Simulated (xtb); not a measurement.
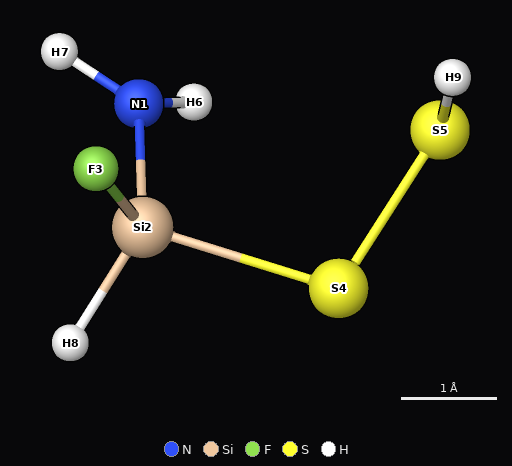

The structure (ball-and-stick view, seen at a tilt; atoms are numbered from 1 in the order of the input).

## Property calculation of SiNH4S2F

- system: SiNH4S2F, SMILES N[SiH](F)SS
- method: GFN1-xTB, GBSA solvent thf (xtb 6.7.1)

The geometry was optimised with GFN2-xTB.

The input (coord)
```
$coord angs
     1.0867000    -0.5513100     0.5350900  N
    -0.0004700    -0.7031700    -0.7632700  Si
     0.6813600     0.1076300    -1.9723600  F
    -1.8475200     0.2657500    -0.1774900  S
    -1.2539000     1.5924200     1.2776300  S
     0.7813400    -0.6271100     1.4907700  H
     2.0554600    -0.8011400     0.4299100  H
    -0.3999100    -1.9732300    -1.3244400  H
    -1.0144400     2.6437500     0.4869500  H
$end
```

Hardware: 1 thread of Intel Xeon (Granite Rapids), 64 GiB of memory available, shared host.

Run as:
```bash
xtb coord --fod --gfn1 -c 0 --molden --gbsa thf > xtb.out
```

Output
```
* xtb version 6.7.1
   ID    Z sym.   atoms
    1    7 N      1
    2   14 Si     2
    3    9 F      3
    4   16 S      4, 5
    5    1 H      6-9

           -------------------------------------------------
          |                Calculation Setup                |
           -------------------------------------------------

          program call               : xtb coord --fod --gfn1 -c 0 --molden --gbsa thf
          coordinate file            : coord
          omp threads                :                     1

########################################################################
[WARNING] Please study the warnings concerning your input carefully
-1- prog_main_parseArguments: The use of '--gfn1' is discouraged, please use '--gfn 1' next time
########################################################################

           -------------------------------------------------
          |                 G F N 1 - x T B                 |
           -------------------------------------------------

      * Hamiltonian:
        H0-scaling (s, p, d)           1.850000    2.250000    2.000000
        zeta-weighting                 0.000000
      * Dispersion:
        s8                             2.400000
        a1                             0.630000
        a2                             5.000000
        s9                             0.000000
      * Repulsion:
        kExp                           1.500000
        rExp                           1.000000
      * Coulomb:
        alpha                          2.000000
        third order                    atomic
        anisotropic                    false
      * Halogen bond correction:
        rad-scale                      1.300000
        damping                        0.440000

      * Solvation model:               GBSA
        Solvent                        thf
        Parameter file                 internal GFN1-xTB/GBSA
        Dielectric constant                1.0000E+01
        Reference state                gsolv [1 M gas/solution]
        Free energy shift                  2.8487E-03 Eh       1.7876E+00 kcal/mol
        Temperature                        2.9815E+02 K
        Density                            8.8300E-01 kg/L
        Solvent mass                       7.2106E+01 g/mol
        Interaction kernel             Still
        Born radius scaling (c1)           1.6158E+00
        Born radii integrator          GBOBC
        Born offset                        0.0000E+00 a0       0.0000E+00 AA
        H-bond correction              true
        Ion screening                  false
        Surface tension                    1.0000E-05 Eh       1.5569E+01 dyn/cm
        Grid points                               230 per atom

          ...................................................
          :                      SETUP                      :
          :.................................................:
          :  # basis functions                  46          :
          :  # atomic orbitals                  43          :
          :  # shells                           21          :
          :  # electrons                        32          :
          :  # halogen bonds                     0          :
          :  max. iterations                   250          :
          :  Hamiltonian                  GFN1-xTB          :
          :  restarted?                      false          :
          :  GBSA solvation                   true          :
          :  PC potential                    false          :
          :  electronic temp.         5000.0000000     K    :
          :  accuracy                    1.0000000          :
          :  -> integral cutoff          0.2500000E+02      :
          :  -> integral neglect         0.1000000E-07      :
          :  -> SCF convergence          0.1000000E-05 Eh   :
          :  -> wf. convergence          0.2000000E-04 e    :
          :  Broyden damping             0.4000000          :
          :  net charge                          0          :
          :  unpaired electrons                  0          :
          ...................................................

 iter      E             dE          RMSdq      gap      omega  full diag
   1    -20.0153119 -0.200153E+02  0.600E+00    3.78       0.0  T
   2    -20.0220978 -0.678597E-02  0.356E+00    3.90       1.0  T
   3    -20.0186055  0.349229E-02  0.660E-01    3.79       1.0  T
   4    -20.0231921 -0.458652E-02  0.150E-01    3.87       1.0  T
   5    -20.0233040 -0.111942E-03  0.802E-02    3.88       1.0  T
   6    -20.0233497 -0.457056E-04  0.205E-02    3.87       1.6  T
   7    -20.0233505 -0.758370E-06  0.281E-03    3.87      11.9  T
   8    -20.0233505 -0.131157E-07  0.539E-04    3.87      61.8  T
   9    -20.0233505 -0.878117E-09  0.900E-05    3.87     370.5  T
  10    -20.0233505 -0.494964E-10  0.109E-05    3.87    3051.4  T

   *** convergence criteria satisfied after 10 iterations ***

         #    Occupation            Energy/Eh            Energy/eV
      -------------------------------------------------------------
         1        2.0000           -0.8684054             -23.6305
       ...           ...                  ...                  ...
        10        2.0000           -0.5188455             -14.1185
        11        2.0000           -0.4924649             -13.4007
        12        1.9999           -0.4727780             -12.8649
        13        1.9998           -0.4583455             -12.4722
        14        1.9976           -0.4204345             -11.4406
        15        1.9941           -0.4061550             -11.0520
        16        1.9818           -0.3880533             -10.5595 (HOMO)
        17        0.0267           -0.2456878              -6.6855 (LUMO)
        18        0.0000           -0.1446677              -3.9366
        19        0.0000           -0.1428085              -3.8860
        20        0.0000           -0.1384956              -3.7687
        21        0.0000           -0.1037431              -2.8230
       ...           ...                  ...                  ...
        43                          1.3869923              37.7420
      -------------------------------------------------------------
                  HL-Gap            0.1423655 Eh            3.8740 eV
             Fermi-level           -0.3138232 Eh           -8.5396 eV

 SCC (total)                   0 d,  0 h,  0 min,  0.010 sec
 SCC setup                      ...        0 min,  0.000 sec (  2.101%)
 Dispersion                     ...        0 min,  0.000 sec (  0.254%)
 classical contributions        ...        0 min,  0.000 sec (  0.137%)
 integral evaluation            ...        0 min,  0.003 sec ( 28.755%)
 iterations                     ...        0 min,  0.003 sec ( 32.350%)
 molecular gradient             ...        0 min,  0.004 sec ( 35.248%)
 printout                       ...        0 min,  0.000 sec (  1.046%)

         :::::::::::::::::::::::::::::::::::::::::::::::::::::
         ::                     SUMMARY                     ::
         :::::::::::::::::::::::::::::::::::::::::::::::::::::
         :: total energy             -19.924920184010 Eh    ::
         :: total w/o Gsasa/hb       -19.915476236217 Eh    ::
         :: gradient norm              0.045430193048 Eh/a0 ::
         :: HOMO-LUMO gap              3.873963085492 eV    ::
         ::.................................................::
         :: SCC energy               -20.023350486431 Eh    ::
         :: -> electrostatic           0.040085414669 Eh    ::
         :: -> Gsolv                  -0.014919324521 Eh    ::
         ::    -> Gelec               -0.005475376727 Eh    ::
         ::    -> Gsasa               -0.007885190925 Eh    ::
         ::    -> Ghb                 -0.004407465778 Eh    ::
         ::    -> Gshift               0.002848708909 Eh    ::
         :: repulsion energy           0.102352785305 Eh    ::
         :: dispersion energy         -0.003922482885 Eh    ::
         :: halogen bond corr.         0.000000000000 Eh    ::
         :: add. restraining           0.000000000000 Eh    ::
         :: total charge               0.000000001643 e     ::
         :::::::::::::::::::::::::::::::::::::::::::::::::::::

           -------------------------------------------------
          |                Property Printout                |
           -------------------------------------------------

    * Orbital Energies and Occupations

         #    Occupation            Energy/Eh            Energy/eV
      -------------------------------------------------------------
         1        2.0000           -0.8684054             -23.6305
       ...           ...                  ...                  ...
         4        2.0000           -0.7390868             -20.1116
         5        2.0000           -0.5847635             -15.9122
         6        2.0000           -0.5498650             -14.9626
         7        2.0000           -0.5398412             -14.6898
         8        2.0000           -0.5365888             -14.6013
         9        2.0000           -0.5239766             -14.2581
        10        2.0000           -0.5188455             -14.1185
        11        2.0000           -0.4924649             -13.4007
        12        1.9999           -0.4727780             -12.8649
        13        1.9998           -0.4583455             -12.4722
        14        1.9976           -0.4204345             -11.4406
        15        1.9941           -0.4061550             -11.0520
        16        1.9818           -0.3880533             -10.5595 (HOMO)
        17        0.0267           -0.2456878              -6.6855 (LUMO)
        18        0.0000           -0.1446677              -3.9366
        19        0.0000           -0.1428085              -3.8860
        20        0.0000           -0.1384956              -3.7687
        21        0.0000           -0.1037431              -2.8230
        22        0.0000           -0.0771733              -2.1000
        23        0.0000           -0.0625832              -1.7030
        24        0.0000           -0.0511642              -1.3922
        25                         -0.0386722              -1.0523
        26                         -0.0301029              -0.8191
        27                         -0.0268113              -0.7296
       ...                                ...                  ...
        43                          1.3869923              37.7420
      -------------------------------------------------------------
                  HL-Gap            0.1423655 Eh            3.8740 eV
             Fermi-level           -0.3138232 Eh           -8.5396 eV

  Mulliken/CM5 charges         n(s)   n(p)   n(d)
     1N    -0.49843 -0.91712   1.432  4.067  0.000
     2Si    0.43532  0.32381   1.065  1.504  0.995
     3F    -0.27176 -0.25015   1.771  5.501  0.000
     4S    -0.11827 -0.09803   1.912  4.185  0.022
     5S    -0.12249 -0.18675   1.932  4.163  0.027
     6H     0.22957  0.42516   0.770  0.000  0.000
     7H     0.23729  0.43203   0.763  0.000  0.000
     8H    -0.03722  0.05598   1.037  0.000  0.000
     9H     0.14598  0.21508   0.854  0.000  0.000

NFOD :     0.0536

 Loewdin FODpop      n(s)   n(p)   n(d)
     1N     0.0021   0.000  0.002  0.000
     2Si    0.0056   0.000  0.002  0.003
     3F     0.0003   0.000  0.000  0.000
     4S     0.0193   0.000  0.015  0.004
     5S     0.0252   0.000  0.022  0.003
     6H     0.0001   0.000  0.000  0.000
     7H     0.0001   0.000  0.000  0.000
     8H     0.0005   0.001  0.000  0.000
     9H     0.0005   0.001  0.000  0.000

Wiberg/Mayer (AO) data.
largest (>0.10) Wiberg bond orders for each atom

 ---------------------------------------------------------------------------
     #   Z sym  total        # sym  WBO       # sym  WBO       # sym  WBO
 ---------------------------------------------------------------------------
     1   7 N    3.226 --     2 Si   1.358     6 H    0.904     7 H    0.901
     2  14 Si   4.840 --     1 N    1.358     3 F    1.196     4 S    1.191
                             8 H    0.928
     3   9 F    1.258 --     2 Si   1.196
     4  16 S    2.316 --     2 Si   1.191     5 S    1.026
     5  16 S    2.112 --     4 S    1.026     9 H    0.968
     6   1 H    0.955 --     1 N    0.904
     7   1 H    0.944 --     1 N    0.901
     8   1 H    0.995 --     2 Si   0.928
     9   1 H    0.989 --     5 S    0.968
 ---------------------------------------------------------------------------

Topologies differ in total number of bonds
Writing topology from bond orders to xtbtopo.mol

MOs/occ written to file <molden.input>

 dipole moment from electron density (au)
     X       Y       Z
   0.7461  -0.4095   0.6699  total (Debye):    2.753

 cube_pthr     :   0.050
 cube_step     :   0.400
 cube_boundoffset     :   3.000
 non-zero P (%):   0.000   nmat:       0
 Grid Boundaries (x y z) :
   6.8842564601123311        7.9959634419652890        5.8171470148004136
  -6.4913068097587558       -6.7288642808847916       -6.7272202191563721
 Total # of points       40256
 writing fod.cub
 N    (numint) :  0.000
cpu  time for cube

           -------------------------------------------------
          | TOTAL ENERGY              -19.924920184010 Eh   |
          | GRADIENT NORM               0.045430193048 Eh/α |
          | HOMO-LUMO GAP               3.873963085492 eV   |
           -------------------------------------------------

------------------------------------------------------------------------
------------------------------------------------------------------------
 total:
 *  cpu-time:     0 d,  0 h,  0 min,  0.041 sec
 * ratio c/w:     0.999 speedup
 SCF:
 *  cpu-time:     0 d,  0 h,  0 min,  0.011 sec
 * ratio c/w:     1.000 speedup
```

File fod
```
0.00207034
    0.00561051
    0.00027422
    0.01929764
    0.02520249
    0.00005158
    0.00006503
    0.00053629
    0.00052088
```

Summary

| quantity | value |
| --- | --- |
| outcome | converged |
| electrons treated | 32 |
| total energy | −19.924920 hartree |
| dispersion energy | −0.003922 hartree |
| solvation energy | −0.014919 hartree |
| basis functions | 46 |
| HOMO | −10.56 eV |
| LUMO | −6.69 eV |
| dipole moment | 2.75 D |
| peak memory | 0.072 GiB |
